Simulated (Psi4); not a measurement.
**SiH2Cl2: energy and gradient calculation**

SiH2Cl2, computed with PBE/def2-SVPD, RKS (Psi4 1.11).

The geometry comes from this level: PBE0-D4/def2-TZVP.

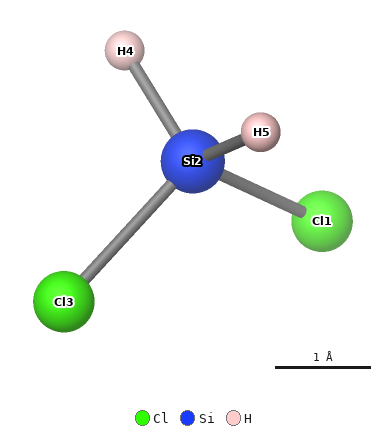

**Figure 1.** The input geometry (ball-and-stick view, seen at a tilt; atoms are numbered from 1 in the order of the input).

**Input (cl2h2si.py)**
```python
import psi4

psi4.set_memory(1600000000)
psi4.set_num_threads(1)
psi4.core.set_output_file('psi4.out', False)

m = psi4.geometry("""
Cl    -1.036100    -0.393400     1.609300
Si     0.136800    -0.071700    -0.028900
Cl    -0.799200     1.196800    -1.324000
H      0.352000    -1.362200    -0.711200
H      1.396500     0.556600     0.413400
symmetry c1
""")

psi4.set_options({
    'basis': 'def2-SVPD',
    'scf_type': 'df',
})

result, w = psi4.gradient('PBE', return_wfn=True)
print('gradient / Eh bohr^-1')
print(result.np.round(6))
print(f'energy = {w.energy():.10f} Eh')
for k, v in sorted(psi4.core.scalar_variables().items()):
    print(f'{k:45s} {v:18.10f}')
```

Launch command:
```bash
python cl2h2si.py
```

**Output**
```
gradient() will perform analytic gradient computation.

   => Loading Basis Set <=

    Name: DEF2-SVPD
    Role: ORBITAL
    Keyword: BASIS

         ---------------------------------------------------------
                                   SCF
                              RKS Reference
                        1 Threads,   1525 MiB Core
         ---------------------------------------------------------

  ==> Geometry <==

    Molecular point group: c1
    Full point group: C1

    Geometry (in Angstrom), charge = 0, multiplicity = 1:

       Center              X                  Y                   Z               Mass
    ------------   -----------------  -----------------  -----------------  -----------------
         CL          -0.449802147562    -0.646337610799     1.520558629271    34.968852682000
         SI           0.723097852438    -0.324637610799    -0.117641370729    27.976926534650
         CL          -0.212902147562     0.943862389201    -1.412741370729    34.968852682000
         H            0.938297852438    -1.615137610799    -0.799941370729     1.007825032230
         H            1.982797852438     0.303662389201     0.324658629271     1.007825032230

  Running in c1 symmetry.

  Rotational constants: A =      0.47199  B =      0.08485  C =      0.07384 [cm^-1]
  Rotational constants: A =  14149.76769  B =   2543.71561  C =   2213.57312 [MHz]
  Nuclear repulsion =  191.963420987880852

  Charge       = 0
  Multiplicity = 1
  Electrons    = 50
  Nalpha       = 25
  Nbeta        = 25

  ==> Algorithm <==

  SCF Algorithm Type is DF.
  DIIS enabled.
  MOM disabled.
  Fractional occupation disabled.
  Guess Type is SAD.
  Energy threshold   = 1.00e-08
  Density threshold  = 1.00e-08
  Integral threshold = 1.00e-12

  ==> Primary Basis <==

  Basis Set: DEF2-SVPD
    Blend: DEF2-SVPD
    Number of shells: 40
    Number of basis functions: 94
    Number of Cartesian functions: 100
    Spherical Harmonics?: true
    Max angular momentum: 2

  ==> DFT Potential <==

   => LibXC <=

    Version 7.1.2

   => Composite Functional: PBE <=

    PBE GGA Exchange-Correlation Functional

    Deriv               =              1
    GGA                 =           TRUE
    Meta                =          FALSE

    Exchange Hybrid     =          FALSE
    MP2 Hybrid          =          FALSE

   => Exchange Functionals <=

    1.0000     XC_GGA_X_PBE

   => Correlation Functionals <=

    1.0000     XC_GGA_C_PBE

   => LibXC Density Thresholds  <==

    XC_GGA_C_PBE:  1.00E-12
    XC_GGA_X_PBE:  1.00E-15

   => Molecular Quadrature <=

    Radial Scheme          =       TREUTLER
    Pruning Scheme         =           NONE
    Nuclear Scheme         =       TREUTLER

    Blocking Scheme        =         OCTREE
    BS radius alpha        =              1
    Pruning alpha          =              1
    Radial Points          =             75
    Spherical Points       =            302
    Total Points           =         108583
    Total Blocks           =            883
    Max Points             =            256
    Max Functions          =             92
    Weights Tolerance      =       1.00E-15

   => Loading Basis Set <=

    Name: (DEF2-SVPD AUX)
    Role: JKFIT
    Keyword: DF_BASIS_SCF

  ==> Integral Setup <==

  DFHelper Memory: AOs need 0.031 GiB; user supplied 0.864 GiB.
  SCF_SUBTYPE=INCORE selected. In-core MEM_DF algorithm will be used.
  Using in-core AOs.

  ==> MemDFJK: Density-Fitted J/K Matrices <==

    J tasked:                   Yes
    K tasked:                    No
    wK tasked:                   No
    Memory [MiB]:               884
    Algorithm:                 Core
    Schwarz Cutoff:           1E-12
    Mask sparsity (%):       0.9280
    Fitting Condition:        1E-10

   => Auxiliary Basis Set <=

  Basis Set: (DEF2-SVPD AUX)
    Blend: DEF2-UNIVERSAL-JKFIT
    Number of shells: 126
    Number of basis functions: 420
    Number of Cartesian functions: 505
    Spherical Harmonics?: true
    Max angular momentum: 4

  Cached 100.0% of DFT collocation blocks in 0.254 [GiB].

  Minimum eigenvalue in the overlap matrix is 6.0386644967E-04.
  Reciprocal condition number of the overlap matrix is 8.6991559061E-05.
    Using symmetric orthogonalization.

  ==> Pre-Iterations <==

  SCF Guess: Superposition of Atomic Densities via on-the-fly atomic UHF (no occupation information).

   -------------------------
    Irrep   Nso     Nmo
   -------------------------
     A         94      94
   -------------------------
    Total      94      94
   -------------------------

  ==> Iterations <==

                           Total Energy        Delta E     RMS |[F,P]|

   @DF-RKS iter SAD: -1210.23998057320091   -1.21024e+03   0.00000e+00
   @DF-RKS iter   1: -1210.22647441576373    1.35062e-02   3.36843e-03 ADIIS/DIIS
   @DF-RKS iter   2: -1210.23443454314543   -7.96013e-03   3.17764e-03 ADIIS/DIIS
   @DF-RKS iter   3: -1210.28486335044590   -5.04288e-02   4.45443e-04 ADIIS/DIIS
   @DF-RKS iter   4: -1210.28598542800023   -1.12208e-03   1.22503e-04 ADIIS/DIIS
   @DF-RKS iter   5: -1210.28605717285814   -7.17449e-05   3.38088e-05 DIIS
   @DF-RKS iter   6: -1210.28606436730729   -7.19445e-06   8.99338e-06 DIIS
   @DF-RKS iter   7: -1210.28606484345983   -4.76153e-07   1.26568e-06 DIIS
   @DF-RKS iter   8: -1210.28606485255750   -9.09768e-09   1.53805e-07 DIIS
   @DF-RKS iter   9: -1210.28606485272144   -1.63936e-10   1.70853e-08 DIIS
   @DF-RKS iter  10: -1210.28606485272371   -2.27374e-12   5.01552e-09 DIIS
  Energy and wave function converged.

  ==> Post-Iterations <==

   Electrons on quadrature grid:
      Ntotal   =   49.9999821456 ; deviation = -1.785e-05

    Orbital Energies [Eh]
    ---------------------

    Doubly Occupied:

       1A   -100.665416     2A   -100.665408     3A    -65.487659
       4A     -9.198973     5A     -9.198965     6A     -7.027384
       7A     -7.027372     8A     -7.020380     9A     -7.020360
      10A     -7.019958    11A     -7.019951    12A     -5.133976
      13A     -3.551242    14A     -3.548847    15A     -3.545506
      16A     -0.787986    17A     -0.764271    18A     -0.507245
      19A     -0.387269    20A     -0.378735    21A     -0.373943
      22A     -0.313901    23A     -0.308836    24A     -0.299534
      25A     -0.287219

    Virtual:

      26A     -0.041322    27A     -0.034202    28A     -0.012437
      29A      0.015692    30A      0.024802    31A      0.047798
      32A      0.055797    33A      0.055929    34A      0.075551
      35A      0.081539    36A      0.094727    37A      0.098228
      38A      0.105658    39A      0.124919    40A      0.135752
      41A      0.143301    42A      0.159712    43A      0.170266
      44A      0.180293    45A      0.240900    46A      0.241854
      47A      0.246477    48A      0.250602    49A      0.267645
      50A      0.279906    51A      0.286471    52A      0.299168
      53A      0.301310    54A      0.323728    55A      0.331966
      56A      0.351153    57A      0.367574    58A      0.372891
      59A      0.408552    60A      0.439312    61A      0.562086
      62A      0.574005    63A      0.574641    64A      0.577704
      65A      0.590499    66A      0.662937    67A      0.674447
      68A      0.691783    69A      0.805483    70A      0.809677
      71A      0.852683    72A      0.906656    73A      0.907825
      74A      0.909994    75A      0.911583    76A      0.915089
      77A      0.919261    78A      0.943261    79A      0.980028
      80A      0.994674    81A      1.050004    82A      1.061415
      83A      1.116812    84A      1.143194    85A      1.168870
      86A      1.178680    87A      1.394822    88A      1.464347
      89A      1.577079    90A      1.688105    91A      1.690134
      92A      1.762248    93A      2.017617    94A      2.188422

    Final Occupation by Irrep:
              A
    DOCC [    25 ]
    NA   [    25 ]
    NB   [    25 ]

  @DF-RKS Final Energy: -1210.28606485272371

   => Energetics <=

    Nuclear Repulsion Energy =            191.9634209878808520
    One-Electron Energy =               -2054.5085596964136130
    Two-Electron Energy =                 729.8705224094348978
    DFT Exchange-Correlation Energy =     -77.6114485536258769
    Empirical Dispersion Energy =           0.0000000000000000
    VV10 Nonlocal Energy =                  0.0000000000000000
    Total Energy =                      -1210.2860648527237117

Computation Completed

Properties will be evaluated at   0.000000,   0.000000,   0.000000 [a0]

Properties computed using the SCF density matrix

 Multipole Moments:

 ------------------------------------------------------------------------------------
     Multipole            Electronic (a.u.)      Nuclear  (a.u.)        Total (a.u.)
 ------------------------------------------------------------------------------------

 L = 1.  Multiply by 2.5417464519 to convert [e a0] to [Debye]
 Dipole X            :         -2.9401922            3.3608640            0.4206718
 Dipole Y            :          1.3201172           -1.5089095           -0.1887924
 Dipole Z            :          0.4783010           -0.5468273           -0.0685263
 Magnitude           :                                                    0.4661579

 ------------------------------------------------------------------------------------

	total time  =          5 seconds =       0.08 minutes

         ------------------------------------------------------------
                                   SCF GRAD
         ------------------------------------------------------------

  ==> Geometry <==

    Molecular point group: c1
    Full point group: C1

    Geometry (in Angstrom), charge = 0, multiplicity = 1:

       Center              X                  Y                   Z               Mass
    ------------   -----------------  -----------------  -----------------  -----------------
         CL          -0.449802147562    -0.646337610799     1.520558629271    34.968852682000
         SI           0.723097852438    -0.324637610799    -0.117641370729    27.976926534650
         CL          -0.212902147562     0.943862389201    -1.412741370729    34.968852682000
         H            0.938297852438    -1.615137610799    -0.799941370729     1.007825032230
         H            1.982797852438     0.303662389201     0.324658629271     1.007825032230

  Nuclear repulsion =  191.963420987880852

  ==> Basis Set <==

  Basis Set: DEF2-SVPD
    Blend: DEF2-SVPD
    Number of shells: 40
    Number of basis functions: 94
    Number of Cartesian functions: 100
    Spherical Harmonics?: true
    Max angular momentum: 2

  ==> DFJKGrad: Density-Fitted SCF Gradients <==

    Gradient:                    1
    J tasked:                  Yes
    K tasked:                   No
    wK tasked:                  No
    Integrals threads:           1
    Memory [MiB]:             1144
    Schwarz Cutoff:          1E-12
    Fitting Condition:       1E-10

   => Auxiliary Basis Set <=

  Basis Set: (DEF2-SVPD AUX)
    Blend: DEF2-UNIVERSAL-JKFIT
    Number of shells: 126
    Number of basis functions: 420
    Number of Cartesian functions: 505
    Spherical Harmonics?: true
    Max angular momentum: 4

  ==> DFT Potential <==

   => LibXC <=

    Version 7.1.2

   => Composite Functional: PBE <=

    PBE GGA Exchange-Correlation Functional

    Deriv               =              1
    GGA                 =           TRUE
    Meta                =          FALSE

    Exchange Hybrid     =          FALSE
    MP2 Hybrid          =          FALSE

   => Exchange Functionals <=

    1.0000     XC_GGA_X_PBE

   => Correlation Functionals <=

    1.0000     XC_GGA_C_PBE

   => LibXC Density Thresholds  <==

    XC_GGA_C_PBE:  1.00E-12
    XC_GGA_X_PBE:  1.00E-15

   => Molecular Quadrature <=

    Radial Scheme          =       TREUTLER
    Pruning Scheme         =           NONE
    Nuclear Scheme         =       TREUTLER

    Blocking Scheme        =         OCTREE
    BS radius alpha        =              1
    Pruning alpha          =              1
    Radial Points          =             75
    Spherical Points       =            302
    Total Points           =         108583
    Total Blocks           =            883
    Max Points             =            256
    Max Functions          =             92
    Weights Tolerance      =       1.00E-15

  -Total Gradient:
     Atom            X                  Y                   Z
    ------   -----------------  -----------------  -----------------
       1        0.008897396334     0.002507448886    -0.012543334343
       2       -0.010331181942     0.004654079693     0.001659886603
       3        0.007101999707    -0.009709053149     0.009967370490
       4       -0.000598593597     0.005642363486     0.003006610390
       5       -0.005297265181    -0.002992701559    -0.002053374496

	total time  =          1 seconds =       0.02 minutes
```

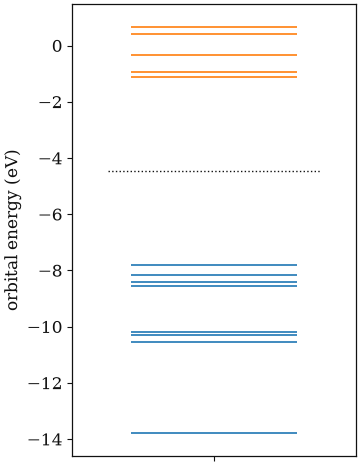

**Figure 2.** Orbital energies near the frontier; the dotted line parts filled from empty levels, and levels within 0.02 eV of each other stand side by side. Highest filled −7.82 eV, lowest empty −1.12 eV, 6.70 eV apart.

**Key numbers**

- outcome: converged
- total energy: −1210.286065 hartree
- basis functions: 94
- largest force: 0.803 eV/Å
- HOMO: −7.82 eV
- LUMO: −1.12 eV
- dipole moment: 1.18 D
- hardware: 1 thread of Intel Xeon @ 2.90GHz (Ice Lake), 16 GiB of memory available, shared host
- wall time: 7.2 s
- peak memory: 0.49 GiB
